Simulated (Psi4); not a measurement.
**C3H8O2 (2-methoxyethanol): BLYP/cc-pVDZ**

What is the energy change on altering one bond length of C3H8O2 (2-methoxyethanol) at BLYP/cc-pVDZ? 

The calculation is run with Psi4 1.11.

8 further runs of the same task are left out: 4 that didn't finish, 4 set aside as unsound or not needed.

## 1. Starting point

C3H8O2: 13 atoms, total charge 0, spin state singlet. SMILES: `COCCO`. Geometry: relaxed at PBE0-D4/def2-TZVP. This is one conformer, not always the lowest.

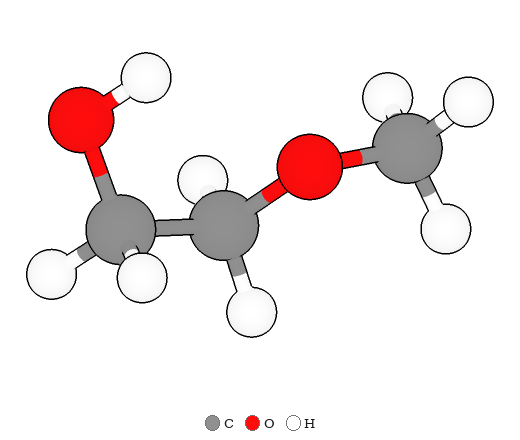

The structure, seen from a chosen angle (carbon grey, oxygen red, hydrogen white).

## 2. Energy and forces at BLYP/cc-pVDZ

Contents of c3h8o2.json:

```json
{
  "schema_name": "qcschema_input",
  "schema_version": 1,
  "molecule": {
    "schema_name": "qcschema_molecule",
    "schema_version": 2,
    "symbols": ["C", "O", "C", "C", "O", "H", "H", "H", "H", "H", "H", "H", "H"],
    "geometry": [3.51464493, 0.56901543, 1.02313552, 0.89083579, 0.31301424, 1.26105204, -0.24504079, -0.75942424, -0.89043895, -3.06371848, -0.69309485, -0.48637771, -3.95716209, 1.79423826, -0.20074561, 4.4353006, -1.27342974, 0.76322259, 4.21915372, 1.42717786, 2.75843322, 4.01572471, 1.78384477, -0.58392537, 0.25520751, 0.33888459, -2.58376584, 0.40387227, -2.71659469, -1.16754839, -4.01799238, -1.50240786, -2.12868199, -3.53955152, -1.85501186, 1.16845546, -2.91123648, 2.57382588, 1.06720393],
    "molecular_charge": 0,
    "molecular_multiplicity": 1,
    "fix_symmetry": "c1"
  },
  "driver": "gradient",
  "model": {
    "method": "blyp",
    "basis": "cc-pVDZ"
  },
  "keywords": {
    "puream": true,
    "e_convergence": 1e-09,
    "d_convergence": 1e-08,
    "scf_type": "pk",
    "dft_radial_points": 99,
    "dft_spherical_points": 590
  }
}
```

Command:

```console
$ psi4 --qcschema c3h8o2.json -n 1 --memory 2200MB
```

stdout, shortened:

```text
[...]
  Running in c1 symmetry.
[...]
  Nuclear repulsion =  194.033871921301653
[...]
  Multiplicity = 1
[...]
  Nalpha       = 21
  Nbeta        = 21
[...]
    Number of basis functions: 110
[...]
   @RKS iter   1:  -268.96828466861433   -5.00846e-02   8.87167e-03 ADIIS/DIIS
[...]
   @RKS iter  12:  -269.45324680078249   -3.97904e-12   7.86878e-09 DIIS
[...]
    Orbital Energies [Eh]
    ---------------------
    Doubly Occupied:
       1A    -18.794962     2A    -18.770532     3A     -9.967611
       4A     -9.963530     5A     -9.959118     6A     -0.951525
       7A     -0.912080     8A     -0.677048     9A     -0.603071
      10A     -0.538939    11A     -0.451709    12A     -0.436377
      13A     -0.424726    14A     -0.393785    15A     -0.358892
      16A     -0.354232    17A     -0.327410    18A     -0.276939
      19A     -0.266780    20A     -0.210298    21A     -0.203715
[...]
  @RKS Final Energy:  -269.45324680078249
   => Energetics <=
    Nuclear Repulsion Energy =            194.0338719213016532
    One-Electron Energy =                -751.1213345186076822
    Two-Electron Energy =                 324.0493354191643220
    DFT Exchange-Correlation Energy =     -36.4151196226407521
    Empirical Dispersion Energy =           0.0000000000000000
    VV10 Nonlocal Energy =                  0.0000000000000000
    Total Energy =                       -269.4532468007824946
[...]
 Multipole Moments:
 ------------------------------------------------------------------------------------
     Multipole            Electronic (a.u.)      Nuclear  (a.u.)        Total (a.u.)
 ------------------------------------------------------------------------------------
 L = 1.  Multiply by 2.5417464519 to convert [e a0] to [Debye]
 Dipole X            :         -2.9762918            3.6941913            0.7178996
 Dipole Y            :          1.4846183           -1.7444300           -0.2598116
 Dipole Z            :          0.9740790           -0.9750171           -0.0009381
 Magnitude           :                                                    0.7634676
[...]
  -Total Gradient:
     Atom            X                  Y                   Z
    ------   -----------------  -----------------  -----------------
       1       -0.003224380781    -0.000881610919    -0.000727792536
       2        0.009464170607    -0.005998703005    -0.016406082972
       3        0.001625145737     0.004462714537     0.004928616261
       4       -0.000184399383     0.001072350861    -0.001502228782
       5        0.017549760000    -0.010199572453     0.011822519015
       6       -0.006652475082     0.009915456674     0.001858543515
       7       -0.004334213628    -0.004710869371    -0.009442431081
       8       -0.004591254856    -0.006602219753     0.009196386857
       9       -0.002480912378    -0.005403638817     0.009853496771
      10       -0.004172070959     0.011043337770     0.002726549187
      11        0.005438032579     0.004627882793     0.008645241730
      12        0.002196236943     0.008557221164    -0.009014037134
[...]
```

It took 54 s on 1 thread of AMD EPYC 7B13 (Zen 3), shared host; peak memory 0.95 GiB.

## 3. The distorted shape, same level

Contents of job.in:

```
memory 2200 MB

molecule {
  C      1.583131     0.094841     0.205937
  O      0.194671    -0.040629     0.331837
  C     -0.406409    -0.608139    -0.806683
  C     -1.897989    -0.573039    -0.592863
  O     -2.370779     0.743201    -0.441713
  H      2.070321    -0.880139     0.068397
  H      1.955941     0.548961     1.124217
  H      1.848291     0.737701    -0.644483
  H     -0.141689    -0.026939    -1.702753
  H     -0.063019    -1.643829    -0.953323
  H     -2.402969    -1.001309    -1.461933
  H     -2.149789    -1.187899     0.282837
  H     -1.540560     1.362010     0.564740
  units angstrom
  symmetry c1
  no_reorient
  no_com
}

set reference rks
set puream true
set e_convergence 1e-09
set d_convergence 1e-08
set scf_type pk
set dft_radial_points 99
set dft_spherical_points 590

result = gradient('blyp/cc-pVDZ')
```

Command:

```console
$ psi4 -i job.in -o job.out -n 1
```

job.out, shortened:

```text
[...]
  Running in c1 symmetry.
[...]
  Nuclear repulsion =  192.298314580776633
[...]
  Multiplicity = 1
[...]
  Nalpha       = 21
  Nbeta        = 21
[...]
    Number of basis functions: 110
[...]
   @RKS iter   1:  -268.83962004262645   -9.00833e-02   9.11187e-03 ADIIS/DIIS
[...]
   @RKS iter  14:  -269.38393515161255   -1.30740e-12   1.87599e-09 DIIS
[...]
    Orbital Energies [Eh]
    ---------------------
    Doubly Occupied:
       1A    -18.800583     2A    -18.786250     3A     -9.970499
       4A     -9.964827     5A     -9.957342     6A     -0.953619
       7A     -0.869839     8A     -0.672324     9A     -0.597959
      10A     -0.526447    11A     -0.447407    12A     -0.428032
      13A     -0.416420    14A     -0.383305    15A     -0.353039
      16A     -0.346561    17A     -0.326243    18A     -0.280568
      19A     -0.254630    20A     -0.212934    21A     -0.190593
[...]
  @RKS Final Energy:  -269.38393515161255
   => Energetics <=
    Nuclear Repulsion Energy =            192.2983145807766334
    One-Electron Energy =                -747.8158354755096298
    Two-Electron Energy =                 322.4063961187492851
    DFT Exchange-Correlation Energy =     -36.2728103756288007
    Empirical Dispersion Energy =           0.0000000000000000
    VV10 Nonlocal Energy =                  0.0000000000000000
    Total Energy =                       -269.3839351516125475
[...]
  -Total Gradient:
     Atom            X                  Y                   Z
    ------   -----------------  -----------------  -----------------
       1       -0.004167751424    -0.001995833933    -0.000623177704
       2        0.009356161667    -0.003958275200    -0.016401222690
       3        0.000000777805     0.004506893799     0.006349046323
       4       -0.003751347102    -0.007957941900    -0.012996225134
       5       -0.037653744980    -0.054633975670    -0.058069389358
       6       -0.006186464730     0.009826283546     0.001725380605
       7       -0.004313015068    -0.004686608705    -0.009472131189
       8       -0.004471058452    -0.006488385923     0.009068126615
       9       -0.002310285807    -0.005434105017     0.009402411826
      10       -0.004572700778     0.010670960479     0.001660570838
      11        0.007065585627     0.002366412563     0.011118500571
      12        0.002211391573     0.009791146351    -0.008768658064
[...]
```

It took 61 s on 1 thread of AMD EPYC 7B13 (Zen 3), shared host; peak memory 0.95 GiB.

## 4. What came out

At BLYP/cc-pVDZ:

```
                                                          quantity          value
                                         first shape: total energy  -269.45325 Eh
                                        first shape: dipole moment         1.94 D
                                          first shape: HOMO energy       -5.54 eV
                                          first shape: LUMO energy        1.03 eV
                                        first shape: HOMO–LUMO gap        6.57 eV
                             first shape: largest force on an atom     1.208 eV/Å
                                     distorted shape: total energy  -269.38394 Eh
                                    distorted shape: dipole moment         2.26 D
                                      distorted shape: HOMO energy       -5.19 eV
                                      distorted shape: LUMO energy       -1.83 eV
                                    distorted shape: HOMO–LUMO gap        3.36 eV
                         distorted shape: largest force on an atom     4.925 eV/Å
energy change with the O5–H13 bond stretched from 0.963 to 1.444 Å       1.886 eV
```

One bond (distorted shape) is far stretched, which a spin-restricted single reference describes badly; a broken-symmetry solution may lie lower. With the O5–H13 bond stretched from 0.963 to 1.444 Å the energy rises by 1.89 eV (43 kcal/mol). The first shape isn't relaxed at this level, so the change isn't measured from a minimum. A restricted reference can't describe the breaking bond well at this length. The largest force (first shape) is 1.21 eV/Å: the shape isn't a stationary point for this species at this level.
